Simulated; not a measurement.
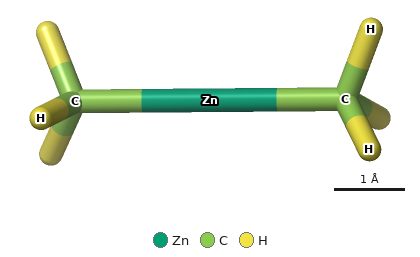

The structure as given in the input (stick view, seen at a tilt). Sticks mark near contacts.

## C₂H₆Zn: molecular dynamics (part 1 of 3)

The run: molecular dynamics of C₂H₆Zn. Method and program: RKS PBE/def2-SVP.

It belongs to a series of runs on one base structure; here: dynamics from the start.

Input file
```yaml
crystal:
  periodic: [false, false, false]
  atoms:
    - { symbol: Zn, position_ang: [1.5e-05, 1.0e-06, 0.0] }
    - { symbol: C, position_ang: [3.0e-06, -3.0e-06, 1.948199] }
    - { symbol: H, position_ang: [-0.988006, -0.301962, 2.354817] }
    - { symbol: H, position_ang: [0.755504, -0.704656, 2.354844] }
    - { symbol: H, position_ang: [0.232492, 1.006616, 2.354828] }
    - { symbol: C, position_ang: [3.0e-06, 3.0e-06, -1.9482] }
    - { symbol: H, position_ang: [0.279727, -0.994525, -2.354828] }
    - { symbol: H, position_ang: [-1.001153, 0.255009, -2.354816] }
    - { symbol: H, position_ang: [0.721416, 0.739517, -2.354844] }
basis:
  gaussian: { orbitals: def2-SVP }
hamiltonian:
  xc: pbe
md:
  timestep: 1.0
  n_steps: 100
  ensemble: nvt_langevin
  temperature: 1500.0
  initial_velocities: maxwell_boltzmann
  seed: 577101
  friction: 0.02
```

Run as:
```bash
dft run input.yaml --threads 1 --pin off --max-ram 2048MiB --backend cpu --events-out ev --progress --plain --runs-dir out
```

The program's output
```
Engine: dft, aarch64-unknown-linux-gnu
Functional definition: PBE
  parameter kappa = 0.804
  parameter beta = 0.06672455060314922
  exchange = pbe_x(kappa = kappa, mu = beta*pi^2/3)
  correlation = pbe_c(beta = beta)
1022 factors; their error is unknown
mean field evaluation 1: about -50554.3972 eV, gradient 9.1e1 eV
mean field evaluation 2: about -50527.5707 eV, gradient 1.3e2 eV
mean field evaluation 4: about -50572.1249 eV, gradient 1.0e1 eV
mean field evaluation 8: about -50572.2848 eV, gradient 4.0e-2 eV
mean field -50572.28477860 eV, -1858.4971864876 hartree, gradient 2.9e-5 eV, S^2 0.000000; 0 other end points of the search recorded, 0 dependent functions left out
the calculation of the forces begins
reference -50572.28481898 eV, -1858.4971879716 hartree; 24, 24 occupied and 65, 65 virtual orbitals, 1022 factors
md step     0: t =     0.00 fs  T =  1333.3 K  F+E_penalty+E_count = -50572.28477860 eV  E_kin = 1.551120 eV  (25 SCF iters)
these checks for a lower state are left out or cut short: starts, cluster_reference, orbital_swaps, neighbouring_geometries, increment
1022 factors; their error is unknown
mean field evaluation 16: about -50571.8167 eV, gradient 5.5e0 eV
mean field -50571.86731006 eV, -1858.4818448019 hartree, gradient 1.8e-5 eV, S^2 0.000000; 0 other end points of the search recorded, 0 dependent functions left out
the calculation of the forces begins
reference -50571.86735057 eV, -1858.4818462905 hartree; 24, 24 occupied and 65, 65 virtual orbitals, 1022 factors
md step     1: t =     1.00 fs  T =   953.6 K  F+E_penalty+E_count = -50571.86731006 eV  E_kin = 1.109308 eV  (27 SCF iters)
[... from here on the SCF iterations and repeated set-up lines of each step are left out, up to the last step ...]
md step     2: t =     2.00 fs  T =   419.8 K  F+E_penalty+E_count = -50571.22687426 eV  E_kin = 0.488328 eV  (27 SCF iters)
md step     3: t =     3.00 fs  T =   623.7 K  F+E_penalty+E_count = -50571.59418296 eV  E_kin = 0.725575 eV  (27 SCF iters)
md step     4: t =     4.00 fs  T =   999.2 K  F+E_penalty+E_count = -50572.06093758 eV  E_kin = 1.162354 eV  (28 SCF iters)
md step     5: t =     5.00 fs  T =  1107.7 K  F+E_penalty+E_count = -50571.97393266 eV  E_kin = 1.288594 eV  (28 SCF iters)
md step     6: t =     6.00 fs  T =   695.4 K  F+E_penalty+E_count = -50571.56567880 eV  E_kin = 0.809035 eV  (28 SCF iters)
md step     7: t =     7.00 fs  T =   489.4 K  F+E_penalty+E_count = -50571.18034217 eV  E_kin = 0.569357 eV  (28 SCF iters)
md step     8: t =     8.00 fs  T =   383.8 K  F+E_penalty+E_count = -50571.01237553 eV  E_kin = 0.446438 eV  (29 SCF iters)
md step     9: t =     9.00 fs  T =   515.1 K  F+E_penalty+E_count = -50571.11398477 eV  E_kin = 0.599224 eV  (29 SCF iters)
md step    10: t =    10.00 fs  T =   782.8 K  F+E_penalty+E_count = -50571.39725210 eV  E_kin = 0.910647 eV  (29 SCF iters)
md step    11: t =    11.00 fs  T =   985.6 K  F+E_penalty+E_count = -50571.69175491 eV  E_kin = 1.146615 eV  (28 SCF iters)
md step    12: t =    12.00 fs  T =   996.2 K  F+E_penalty+E_count = -50571.82046767 eV  E_kin = 1.158967 eV  (27 SCF iters)
md step    13: t =    13.00 fs  T =  1041.5 K  F+E_penalty+E_count = -50571.75539948 eV  E_kin = 1.211655 eV  (28 SCF iters)
md step    14: t =    14.00 fs  T =   941.8 K  F+E_penalty+E_count = -50571.48702991 eV  E_kin = 1.095594 eV  (28 SCF iters)
md step    15: t =    15.00 fs  T =   881.4 K  F+E_penalty+E_count = -50571.34795173 eV  E_kin = 1.025323 eV  (27 SCF iters)
md step    16: t =    16.00 fs  T =  1171.0 K  F+E_penalty+E_count = -50571.63917185 eV  E_kin = 1.362221 eV  (28 SCF iters)
md step    17: t =    17.00 fs  T =  1262.8 K  F+E_penalty+E_count = -50571.79594048 eV  E_kin = 1.469064 eV  (28 SCF iters)
md step    18: t =    18.00 fs  T =  1165.3 K  F+E_penalty+E_count = -50571.60391127 eV  E_kin = 1.355692 eV  (25 SCF iters)
md step    19: t =    19.00 fs  T =  1015.5 K  F+E_penalty+E_count = -50571.33274047 eV  E_kin = 1.181379 eV  (28 SCF iters)
md step    20: t =    20.00 fs  T =   944.4 K  F+E_penalty+E_count = -50571.20872947 eV  E_kin = 1.098633 eV  (30 SCF iters)
md step    21: t =    21.00 fs  T =   793.0 K  F+E_penalty+E_count = -50571.21706634 eV  E_kin = 0.922557 eV  (28 SCF iters)
md step    22: t =    22.00 fs  T =   829.0 K  F+E_penalty+E_count = -50571.29159709 eV  E_kin = 0.964417 eV  (28 SCF iters)
md step    23: t =    23.00 fs  T =   874.3 K  F+E_penalty+E_count = -50571.42843558 eV  E_kin = 1.017071 eV  (27 SCF iters)
md step    24: t =    24.00 fs  T =  1110.7 K  F+E_penalty+E_count = -50571.66667713 eV  E_kin = 1.292096 eV  (28 SCF iters)
md step    25: t =    25.00 fs  T =  1117.9 K  F+E_penalty+E_count = -50571.80467322 eV  E_kin = 1.300459 eV  (28 SCF iters)
md step    26: t =    26.00 fs  T =  1004.5 K  F+E_penalty+E_count = -50571.55807221 eV  E_kin = 1.168615 eV  (28 SCF iters)
md step    27: t =    27.00 fs  T =   533.0 K  F+E_penalty+E_count = -50571.21541122 eV  E_kin = 0.620010 eV  (27 SCF iters)
md step    28: t =    28.00 fs  T =   610.4 K  F+E_penalty+E_count = -50571.33524140 eV  E_kin = 0.710128 eV  (28 SCF iters)
md step    29: t =    29.00 fs  T =   943.6 K  F+E_penalty+E_count = -50571.60344645 eV  E_kin = 1.097692 eV  (28 SCF iters)
md step    30: t =    30.00 fs  T =   907.6 K  F+E_penalty+E_count = -50571.65224506 eV  E_kin = 1.055884 eV  (28 SCF iters)
md step    31: t =    31.00 fs  T =   932.7 K  F+E_penalty+E_count = -50571.51325172 eV  E_kin = 1.084991 eV  (28 SCF iters)
md step    32: t =    32.00 fs  T =  1006.6 K  F+E_penalty+E_count = -50571.33516880 eV  E_kin = 1.171027 eV  (29 SCF iters)
md step    33: t =    33.00 fs  T =   956.6 K  F+E_penalty+E_count = -50571.25546964 eV  E_kin = 1.112842 eV  (30 SCF iters)
md step    34: t =    34.00 fs  T =  1288.6 K  F+E_penalty+E_count = -50571.39566490 eV  E_kin = 1.499089 eV  (29 SCF iters)
md step    35: t =    35.00 fs  T =  1688.6 K  F+E_penalty+E_count = -50571.68385105 eV  E_kin = 1.964369 eV  (27 SCF iters)
md step    36: t =    36.00 fs  T =  1947.1 K  F+E_penalty+E_count = -50571.75949156 eV  E_kin = 2.265117 eV  (26 SCF iters)
md step    37: t =    37.00 fs  T =  1511.1 K  F+E_penalty+E_count = -50571.40603560 eV  E_kin = 1.757912 eV  (27 SCF iters)
md step    38: t =    38.00 fs  T =  1427.5 K  F+E_penalty+E_count = -50571.20237602 eV  E_kin = 1.660667 eV  (27 SCF iters)
md step    39: t =    39.00 fs  T =  1336.8 K  F+E_penalty+E_count = -50571.33244263 eV  E_kin = 1.555131 eV  (26 SCF iters)
md step    40: t =    40.00 fs  T =  1476.3 K  F+E_penalty+E_count = -50571.43347621 eV  E_kin = 1.717486 eV  (26 SCF iters)
md step    41: t =    41.00 fs  T =  1722.3 K  F+E_penalty+E_count = -50571.43694179 eV  E_kin = 2.003563 eV  (26 SCF iters)
md step    42: t =    42.00 fs  T =  1783.0 K  F+E_penalty+E_count = -50571.36066826 eV  E_kin = 2.074272 eV  (28 SCF iters)
md step    43: t =    43.00 fs  T =  1614.3 K  F+E_penalty+E_count = -50571.20783198 eV  E_kin = 1.878034 eV  (27 SCF iters)
md step    44: t =    44.00 fs  T =  1505.8 K  F+E_penalty+E_count = -50571.03003225 eV  E_kin = 1.751731 eV  (26 SCF iters)
md step    45: t =    45.00 fs  T =  1581.8 K  F+E_penalty+E_count = -50570.88798837 eV  E_kin = 1.840128 eV  (26 SCF iters)
md step    46: t =    46.00 fs  T =  1600.3 K  F+E_penalty+E_count = -50570.98427797 eV  E_kin = 1.861733 eV  (26 SCF iters)
md step    47: t =    47.00 fs  T =  1700.1 K  F+E_penalty+E_count = -50571.35190037 eV  E_kin = 1.977756 eV  (28 SCF iters)
md step    48: t =    48.00 fs  T =  1711.4 K  F+E_penalty+E_count = -50571.42649263 eV  E_kin = 1.990887 eV  (28 SCF iters)
md step    49: t =    49.00 fs  T =  1387.0 K  F+E_penalty+E_count = -50570.97520001 eV  E_kin = 1.613592 eV  (28 SCF iters)
md step    50: t =    50.00 fs  T =   970.0 K  F+E_penalty+E_count = -50570.39293323 eV  E_kin = 1.128389 eV  (28 SCF iters)
md step    51: t =    51.00 fs  T =   881.7 K  F+E_penalty+E_count = -50570.25696692 eV  E_kin = 1.025745 eV  (28 SCF iters)
md step    52: t =    52.00 fs  T =  1158.8 K  F+E_penalty+E_count = -50570.50451149 eV  E_kin = 1.348071 eV  (27 SCF iters)
md step    53: t =    53.00 fs  T =  1387.4 K  F+E_penalty+E_count = -50570.74061128 eV  E_kin = 1.613990 eV  (26 SCF iters)
md step    54: t =    54.00 fs  T =  1376.7 K  F+E_penalty+E_count = -50570.73156401 eV  E_kin = 1.601627 eV  (26 SCF iters)
md step    55: t =    55.00 fs  T =  1353.5 K  F+E_penalty+E_count = -50570.47405108 eV  E_kin = 1.574533 eV  (28 SCF iters)
md step    56: t =    56.00 fs  T =  1080.8 K  F+E_penalty+E_count = -50570.18824467 eV  E_kin = 1.257300 eV  (27 SCF iters)
md step    57: t =    57.00 fs  T =  1129.6 K  F+E_penalty+E_count = -50570.32755462 eV  E_kin = 1.314072 eV  (29 SCF iters)
md step    58: t =    58.00 fs  T =  1541.7 K  F+E_penalty+E_count = -50570.82322071 eV  E_kin = 1.793551 eV  (29 SCF iters)
md step    59: t =    59.00 fs  T =  1549.1 K  F+E_penalty+E_count = -50571.21067150 eV  E_kin = 1.802179 eV  (26 SCF iters)
md step    60: t =    60.00 fs  T =  1564.0 K  F+E_penalty+E_count = -50571.39860942 eV  E_kin = 1.819474 eV  (26 SCF iters)
md step    61: t =    61.00 fs  T =  1408.5 K  F+E_penalty+E_count = -50571.39252991 eV  E_kin = 1.638575 eV  (27 SCF iters)
md step    62: t =    62.00 fs  T =  1148.2 K  F+E_penalty+E_count = -50571.20792453 eV  E_kin = 1.335776 eV  (27 SCF iters)
md step    63: t =    63.00 fs  T =  1202.5 K  F+E_penalty+E_count = -50571.15944729 eV  E_kin = 1.398903 eV  (27 SCF iters)
md step    64: t =    64.00 fs  T =  1475.5 K  F+E_penalty+E_count = -50571.38816599 eV  E_kin = 1.716466 eV  (26 SCF iters)
md step    65: t =    65.00 fs  T =  1382.0 K  F+E_penalty+E_count = -50571.39815886 eV  E_kin = 1.607782 eV  (28 SCF iters)
md step    66: t =    66.00 fs  T =  1082.8 K  F+E_penalty+E_count = -50571.08759386 eV  E_kin = 1.259646 eV  (27 SCF iters)
md step    67: t =    67.00 fs  T =   899.6 K  F+E_penalty+E_count = -50570.93533374 eV  E_kin = 1.046593 eV  (28 SCF iters)
md step    68: t =    68.00 fs  T =   803.7 K  F+E_penalty+E_count = -50571.02521803 eV  E_kin = 0.934980 eV  (28 SCF iters)
md step    69: t =    69.00 fs  T =  1007.3 K  F+E_penalty+E_count = -50571.08762107 eV  E_kin = 1.171852 eV  (29 SCF iters)
md step    70: t =    70.00 fs  T =  1052.5 K  F+E_penalty+E_count = -50571.13153044 eV  E_kin = 1.224381 eV  (28 SCF iters)
md step    71: t =    71.00 fs  T =  1115.1 K  F+E_penalty+E_count = -50571.24818581 eV  E_kin = 1.297292 eV  (29 SCF iters)
md step    72: t =    72.00 fs  T =  1276.4 K  F+E_penalty+E_count = -50571.36581820 eV  E_kin = 1.484829 eV  (28 SCF iters)
md step    73: t =    73.00 fs  T =  1374.9 K  F+E_penalty+E_count = -50571.28383885 eV  E_kin = 1.599470 eV  (29 SCF iters)
md step    74: t =    74.00 fs  T =  1275.1 K  F+E_penalty+E_count = -50571.16912288 eV  E_kin = 1.483326 eV  (27 SCF iters)
md step    75: t =    75.00 fs  T =  1317.8 K  F+E_penalty+E_count = -50571.26076442 eV  E_kin = 1.533064 eV  (28 SCF iters)
md step    76: t =    76.00 fs  T =  1446.0 K  F+E_penalty+E_count = -50571.29508524 eV  E_kin = 1.682134 eV  (26 SCF iters)
md step    77: t =    77.00 fs  T =  1217.9 K  F+E_penalty+E_count = -50571.06753832 eV  E_kin = 1.416810 eV  (28 SCF iters)
md step    78: t =    78.00 fs  T =  1125.7 K  F+E_penalty+E_count = -50570.82207177 eV  E_kin = 1.309533 eV  (29 SCF iters)
md step    79: t =    79.00 fs  T =  1101.5 K  F+E_penalty+E_count = -50570.83237774 eV  E_kin = 1.281458 eV  (29 SCF iters)
md step    80: t =    80.00 fs  T =  1057.2 K  F+E_penalty+E_count = -50570.91657184 eV  E_kin = 1.229901 eV  (28 SCF iters)
md step    81: t =    81.00 fs  T =  1244.2 K  F+E_penalty+E_count = -50570.96342206 eV  E_kin = 1.447483 eV  (28 SCF iters)
md step    82: t =    82.00 fs  T =  1419.9 K  F+E_penalty+E_count = -50571.04161084 eV  E_kin = 1.651841 eV  (30 SCF iters)
md step    83: t =    83.00 fs  T =  1523.1 K  F+E_penalty+E_count = -50571.03897375 eV  E_kin = 1.771939 eV  (28 SCF iters)
md step    84: t =    84.00 fs  T =  1620.7 K  F+E_penalty+E_count = -50570.85505264 eV  E_kin = 1.885376 eV  (29 SCF iters)
md step    85: t =    85.00 fs  T =  1486.6 K  F+E_penalty+E_count = -50570.74636566 eV  E_kin = 1.729469 eV  (29 SCF iters)
md step    86: t =    86.00 fs  T =  1520.7 K  F+E_penalty+E_count = -50570.86105780 eV  E_kin = 1.769036 eV  (28 SCF iters)
md step    87: t =    87.00 fs  T =  1594.9 K  F+E_penalty+E_count = -50570.96980557 eV  E_kin = 1.855406 eV  (28 SCF iters)
md step    88: t =    88.00 fs  T =  1456.7 K  F+E_penalty+E_count = -50570.81081605 eV  E_kin = 1.694599 eV  (28 SCF iters)
md step    89: t =    89.00 fs  T =  1225.0 K  F+E_penalty+E_count = -50570.41840536 eV  E_kin = 1.425099 eV  (28 SCF iters)
md step    90: t =    90.00 fs  T =  1231.5 K  F+E_penalty+E_count = -50570.27315610 eV  E_kin = 1.432613 eV  (29 SCF iters)
md step    91: t =    91.00 fs  T =  1590.7 K  F+E_penalty+E_count = -50570.46739847 eV  E_kin = 1.850508 eV  (29 SCF iters)
md step    92: t =    92.00 fs  T =  1752.3 K  F+E_penalty+E_count = -50570.46809801 eV  E_kin = 2.038508 eV  (29 SCF iters)
md step    93: t =    93.00 fs  T =  1560.8 K  F+E_penalty+E_count = -50570.35373720 eV  E_kin = 1.815745 eV  (29 SCF iters)
md step    94: t =    94.00 fs  T =  1471.2 K  F+E_penalty+E_count = -50570.31474155 eV  E_kin = 1.711474 eV  (29 SCF iters)
md step    95: t =    95.00 fs  T =  1566.1 K  F+E_penalty+E_count = -50570.27930528 eV  E_kin = 1.821896 eV  (27 SCF iters)
md step    96: t =    96.00 fs  T =  1549.2 K  F+E_penalty+E_count = -50570.41148755 eV  E_kin = 1.802282 eV  (29 SCF iters)
md step    97: t =    97.00 fs  T =  1783.3 K  F+E_penalty+E_count = -50570.58526102 eV  E_kin = 2.074597 eV  (29 SCF iters)
md step    98: t =    98.00 fs  T =  1717.6 K  F+E_penalty+E_count = -50570.42509155 eV  E_kin = 1.998167 eV  (27 SCF iters)
md step    99: t =    99.00 fs  T =  1628.1 K  F+E_penalty+E_count = -50570.21358442 eV  E_kin = 1.894091 eV  (28 SCF iters)
these checks for a lower state are left out or cut short: starts, cluster_reference, orbital_swaps, neighbouring_geometries, increment
1022 factors; their error is unknown
mean field -50570.17761920 eV, -1858.4197498081 hartree, gradient 1.4e-5 eV, S^2 0.000000; 0 other end points of the search recorded, 0 dependent functions left out
the calculation of the forces begins
reference -50570.17765984 eV, -1858.4197513015 hartree; 24, 24 occupied and 65, 65 virtual orbitals, 1022 factors
1022 factors; their error is unknown
mean field -50570.17761920 eV, -1858.4197498081 hartree, gradient 1.5e-5 eV, S^2 0.000000; 1 other end points of the search recorded, 0 dependent functions left out
the calculation of the forces begins
reference -50570.17765984 eV, -1858.4197513015 hartree; 24, 24 occupied and 65, 65 virtual orbitals, 1022 factors
md step   100: t =   100.00 fs  T =  1610.0 K  F+E_penalty+E_count = -50570.17761920 eV  E_kin = 1.873035 eV  (26 SCF iters)
```

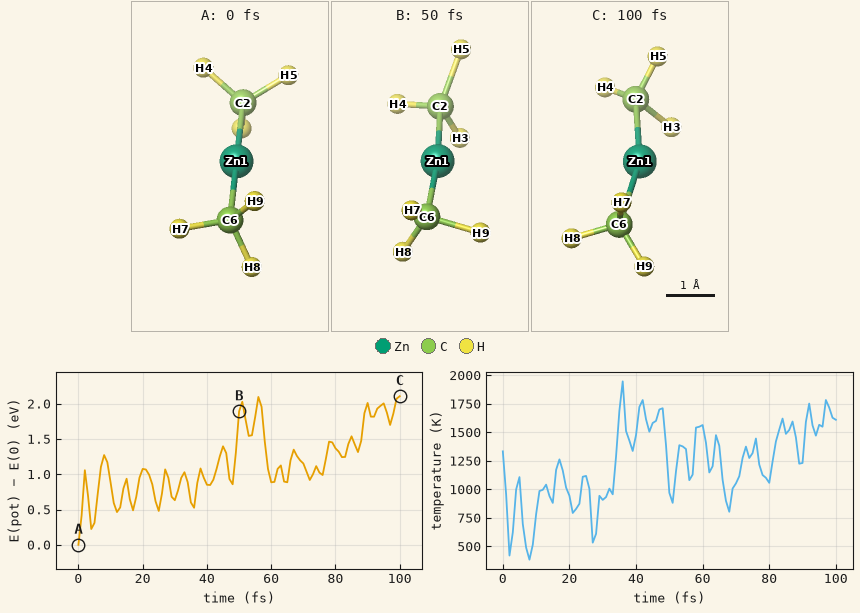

Frames of the molecular dynamics (ball-and-stick, seen at an oblique angle) above the curves, on which the letters mark them. The trajectory kept here has 101 frames over 100 fs. The temperature starts at 1333 K, ranges from 384 to 1947 K and averages 1340 K over the second half. The potential energy ends 2.107 eV above its first value. After an unweighted best fit of the last frame on the first, the root-mean-square displacement is 1.02 Å.

```
Total energy: -50570.17765984 eV, -1858.4197513015 hartree
Atom 0 at    -0.109747     0.309544     0.096719 Å, force     0.841686    -0.317728    -1.734382 eV/Å
Atom 1 at     0.571721    -0.052995     1.931435 Å, force    -2.706816    -6.035011     1.061935 eV/Å
Atom 2 at    -0.482280    -0.341163     2.407008 Å, force     0.917304     0.968345    -0.647790 eV/Å
Atom 3 at     1.019218    -1.007295     2.673567 Å, force    -0.307047     1.913228    -2.922657 eV/Å
Atom 4 at     0.864097     0.719556     2.514063 Å, force     1.170190     3.657711     2.045192 eV/Å
Atom 5 at    -0.398085     0.482714    -2.081656 Å, force     2.248092     3.751290     1.897742 eV/Å
Atom 6 at     0.070186     1.438585    -2.658065 Å, force    -0.672390    -1.479528     1.681088 eV/Å
Atom 7 at     0.116148    -0.289109    -2.553492 Å, force     1.494432    -2.313967    -0.807887 eV/Å
Atom 8 at    -1.345509     0.459488    -2.500282 Å, force    -2.985453    -0.144341    -0.573241 eV/Å
Dipole moment:    -0.180248     0.047757     0.101304 e Å
```

Trajectory as extended XYZ (Å, eV, eV/Å), 50 of the 101 frames kept, from step=0 to step=100
```
9
Properties=species:S:1:pos:R:3:forces:R:3 step=0 time_fs=0.0 energy=-50572.28478 temperature=1333.3
Zn    0.0000    0.0000    0.0000    0.0000   0.0000   0.0000
C     0.0000    0.0000    1.9482    0.0000   0.0000  -0.0004
H    -0.9880   -0.3020    2.3548   -0.0034  -0.0009  -0.0007
H     0.7555   -0.7047    2.3548    0.0025  -0.0025  -0.0007
H     0.2325    1.0066    2.3548    0.0009   0.0034  -0.0007
C     0.0000    0.0000   -1.9482    0.0000   0.0000   0.0004
H     0.2797   -0.9945   -2.3548    0.0011  -0.0033   0.0007
H    -1.0012    0.2550   -2.3548   -0.0034   0.0008   0.0007
H     0.7214    0.7395   -2.3548    0.0024   0.0026   0.0007
9
Properties=species:S:1:pos:R:3:forces:R:3 step=2 time_fs=2.0 energy=-50571.22687 temperature=419.8
Zn    0.0016   -0.0002    0.0014    0.1573   0.0573  -0.0701
C     0.0134    0.0095    1.9582    9.7350   1.8882  -2.9870
H    -0.8090   -0.2813    2.2626   -9.3294  -3.2041   3.4440
H     0.7849   -0.7332    2.3945   -0.6913   0.8644  -0.6069
H     0.2242    0.9867    2.4093    0.1625   0.3899   0.0273
C    -0.0351   -0.0025   -1.9580    3.4923   1.1570   1.3002
H     0.3094   -0.9132   -2.3953    0.2291  -1.5621  -0.4315
H    -0.9586    0.2354   -2.3401   -2.9661   0.7548  -1.2458
H     0.7276    0.7389   -2.3913   -0.7894  -0.3455   0.5698
```

Run time: the PBE/def2-SVP dynamics run behind this (9 atoms in its input) took 4.4 min of wall time on one thread of Arm Neoverse V1, with a peak memory of 0.12 GiB. The host was shared, and the program was a development build.
